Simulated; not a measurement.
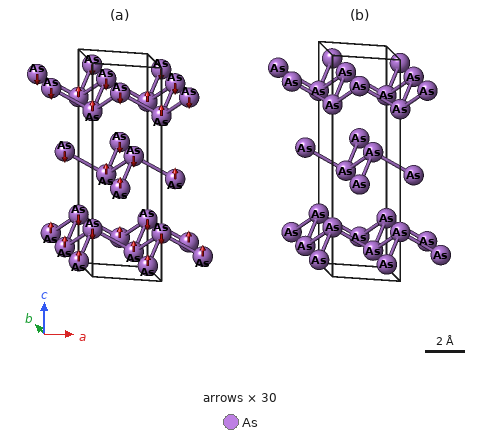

The structure of a crystal of As (built on the A7 type) before (left) and after (right) a relaxation, at one scale. The red arrows give the displacements (the part carried along by the change of the cell is left out), 30 times their true length.

A ball-and-stick model of the conventional cell (3 times the calculation's cell), seen slightly off an axis. Lengths and directions refer to the drawn axes.

Case: volume 23.149 Å^3/atom.

Computed with DFT r2SCAN, scalar-relativistic, plane waves, PAW.

Input
```yaml
crystal:
  lattice:
    - [1.8865773071, 1.0892159161, 3.7551866902]
    - [-1.8865773071, 1.0892159161, 3.7551866902]
    - [0.0, -2.1784318322, 3.7551866902]
  atoms:
    - { symbol: As, position: [0.2240551688, 0.2240551688, 0.2240551688] }
    - { symbol: As, position: [0.7759448312, 0.7759448312, 0.7759448312] }
basis:
  ecutwfc: 500
  ecutrho_ratio: 4
kpoints:
  mp_grid: { grid: [14, 14, 14] }
hamiltonian:
  xc: r2scan
scf:
  occupations: { method: gaussian, width: 0.05 }
output:
  forces: true
  stress: true
  eigenvalues: true
relax:
  f_tol: 0.01
  max_steps: 40
  cell: { stress_tol: 0.1, fix: [volume] }
```

> Describe what moved and what it gained.

The energy falls by 7.0 meV per cell of the calculation in 4 accepted moves (5 points after the start). The largest force component goes from 0.17 to 0.0021 eV/Å. The pressure goes from −1.18 to 0.66 GPa. The SCF was repeated once at an unchanged geometry on a basis and grid sized afresh for the cell, which shifted the energy by less than 0.05 meV per cell of the calculation at most. The largest moves relative to the cell, 0.021 Å, are those of As1 and As2. As1 goes along −c. The drawn cell changes at constant volume: a = b 3.773 → 3.705 Å (−1.8 %), c 11.266 → 11.681 Å (+3.7 %). Some distances before and after: As1–As2 2.533 → 2.503 Å. The space group stays R-3m (No. 166). The run took roughly 80 core-seconds on a shared host.
